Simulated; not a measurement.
**BHOSSi: density, localisation and related maps**

```xyz
5

B     0.5769    0.1581    0.5159
Si   -0.1863   -0.9225   -1.0823
O    -0.3096   -2.3969   -0.3485
S     1.1705    1.0667    1.7070
H    -0.0496   -2.5169    0.5680
```

Geometry: PBE0-D4/def2-TZVP.

Theory: RKS PBE0-D4/def2-TZVPP.

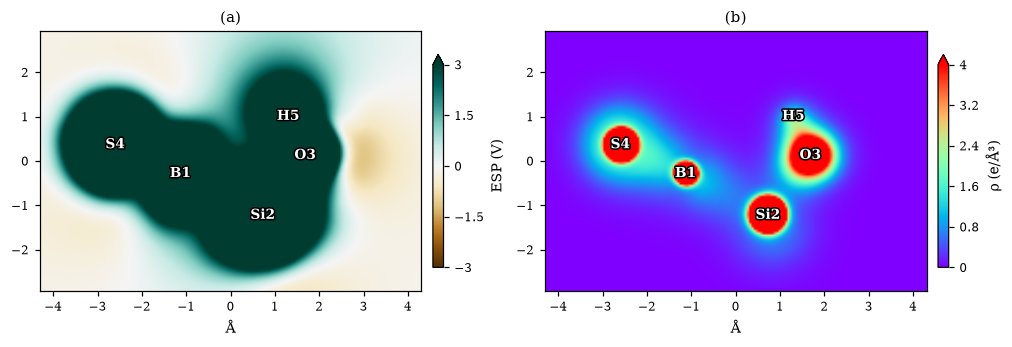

Figure 1. (a) molecular electrostatic potential; (b) electron density on the molecular plane.

Interpret the plot.

The section cuts through B, Si, O, S and H sites. B–S (1.61 Å): the density is about 1.6 e/Å³ at the midpoint. Si–O (1.65 Å): ρ is about 1.2 e/Å³ halfway. Si–B (2.07 Å): ρ at the midpoint is about 0.72 e/Å³. O–H (0.96 Å): the density is about 3.8 e/Å³ at the midpoint. In this plane, outside the dense part of the molecule, the potential is most negative (−1.1 V) near O3.

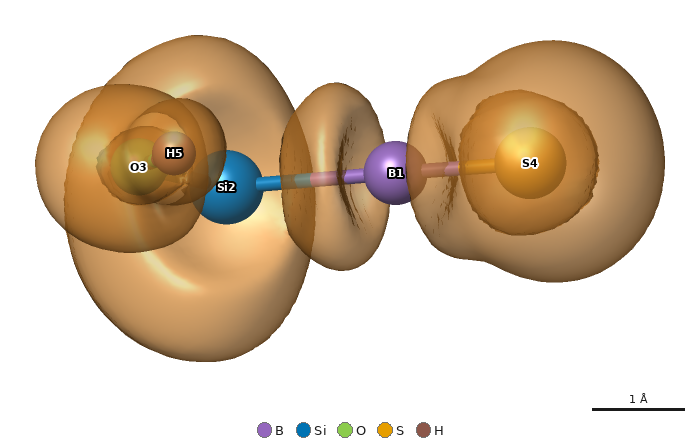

Figure 2. Isosurface of the ELF at 0.75 (orange), seen from one side. Only the valence region is drawn (cores and ρ < 0.01 e/Å³ removed).

Describe the localisation domains.

The surface consists of one region between bonded B–Si atoms (shared pairs), one region on S in which the atom's valence shell and bonds are merged, one lobe on Si, pointing away from the bonds (lone pairs) and one joined region spread over several atoms (H, O), in which their bonds and any lone pairs are merged. Profiles from the grid: B–S (1.61 Å): the ELF peaks at about 0.85 between the atoms (a covalent bond). Si–O (1.65 Å): the ELF peaks at about 0.85 between the atoms (a shared but strongly polarised pair).

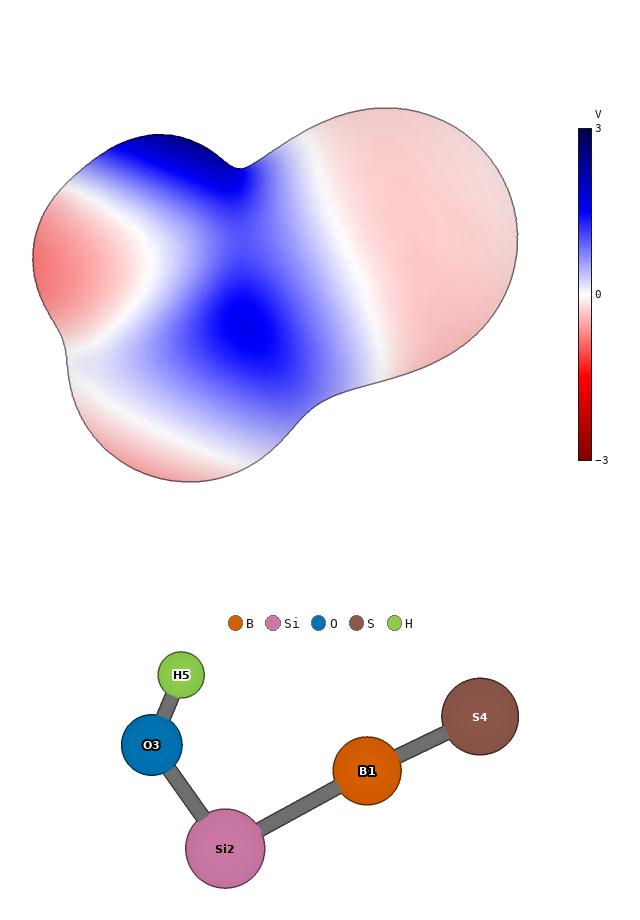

Figure 3. The molecular electrostatic potential painted on the density surface at 0.001 e/bohr³, seen at a tilt; red is negative and blue positive. The bare structure is drawn below in the same view.

Which sites attract a positive test charge, and which a negative one?

A positive charge is drawn to the negative regions and a negative charge to the positive ones. The most negative region (about −0.8 V) lies over O3, the most positive (about +2.4 V) over H5.

Cost: the PBE0-D4/def2-TZVPP run behind this (5 atoms in its input) took 3.6 s (wall time) on 2 threads of Intel Xeon at 2.7 GHz. Launch command: `dft run in.yaml --threads 2 --pin off --events-out ev --progress --plain --max-ram 4352MiB`. The host was shared with other jobs. The program was a development build.
